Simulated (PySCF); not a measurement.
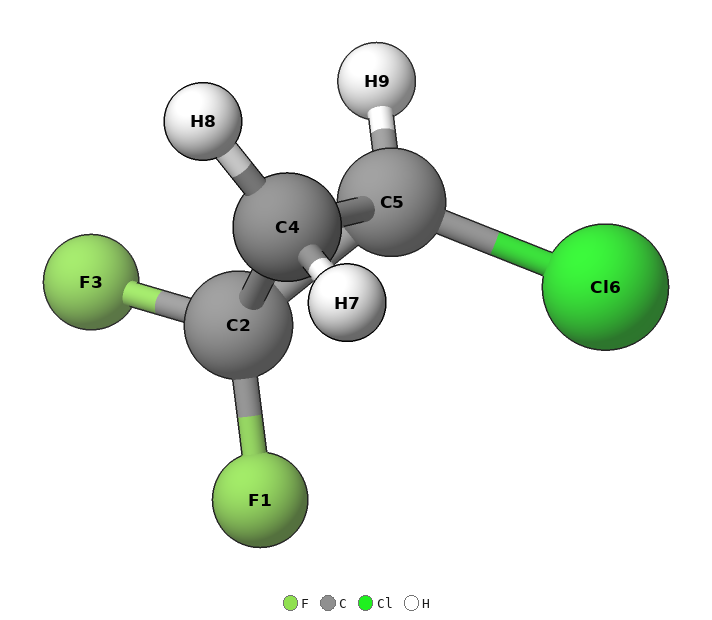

The computed structure is the end point of a GFN2-xTB optimisation. No frequency run is at hand to confirm it as a minimum. Method: B3LYP/pcJ-1 indirect spin-spin coupling, non-relativistic, gas phase (PySCF 2.14.0). Isotopes: 13C, 19F, 1H.

Give the spin–spin coupling constants of these pairs, with the number of bonds between them: F1/C2, C2/C5, C2/C4, C2/F3, F1/C4, C2/H7, F3/C5, C4/H9, C5/H7, F1/H9, F1/H8, H7/H9.

```tsv
pair	bonds apart	J (Hz)
F1, C2	1	−366.6
C2, C5	1	24.6
C2, C4	1	23.6
C2, F3	1	−362.9
F1, C4	2	7.1
C2, H7	2	−4.7
F3, C5	2	10.2
C4, H9	2	−1.5
C5, H7	2	−5.0
F1, H9	3	−3.3
F1, H8	3	2.8
H7, H9	3	7.1
```

Density functionals are unreliable for couplings to fluorine, so those rows may be far off.

Cost: the B3LYP/pcJ-1 indirect spin-spin coupling run behind this (9 atoms in its input) needed 44 s on one thread (processor not recorded).
